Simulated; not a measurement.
## Abstraction of Br: C2HBrF2 + C4H9 → C2HF2 + C4H9Br

Species: C2HBrF2 `F/C=C(\F)Br`, singlet; C4H9 (1-butyl radical) `[CH2]CCC`, doublet; C2HF2 `F/[C]=C\F`, doublet; C4H9Br `CCCCBr`, singlet. A radical takes Br: the energy is the difference in strength between two C–Br bonds in different surroundings.

Shapes, held fixed at every level: PBE0-D4/def2-TZVP. Flexible molecules stand in one conformer, not always the lowest. Programs: an electronic-structure code. Electronic energies: no zero-point or thermal term.

| level | kind | ΔE (kJ/mol) |
| --- | --- | --- |
| HF/def2-TZVPP | Hartree–Fock | +21.0 |
| PBE-D4/def2-TZVPP | GGA | +36.5 |
| r2SCAN-D4/def2-TZVPP | meta-GGA | +40.1 |
| PBE0-D4/def2-TZVPP | global hybrid | +37.1 |
| wB97M-V/def2-TZVPP | range-separated hybrid | +38.1 |
| wB97X-V/def2-TZVPP | range-separated hybrid | +35.2 |
| B2PLYP/def2-TZVPP | double hybrid | +37.6 |

B2PLYP/def2-TZVPP gives ΔE = +37.6 kJ/mol; the levels span +21.0 to +40.1. The median of the levels is +37.1. No measured value is set beside it here. Spin contamination: C2HF2 (⟨S²⟩ up to 0.94). Open shells run unrestricted. Relativity is left out for Br. Outer-core shells of Br are correlated, in sets that cover them unevenly.

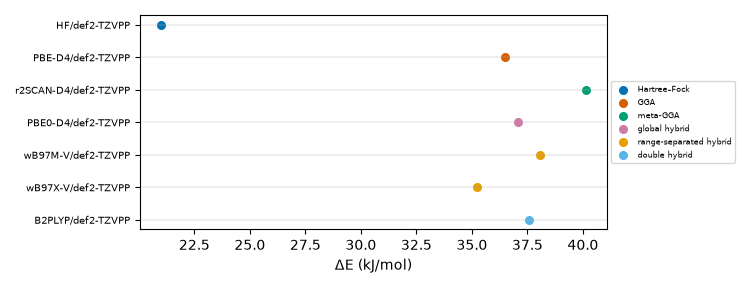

The values of the table, level by level.

Cost: 31 timed runs behind this (inputs of 5 to 14 atoms) needed 2.5 s to 4.1 min of wall time each (median 8 s), on 2 to 4 threads of AMD EPYC 7R13 or Arm Neoverse V1 (where recorded), plus one NVIDIA H100 GPU for 8 of the runs. Some hosts and some GPUs were shared with other jobs. The program was a development build.
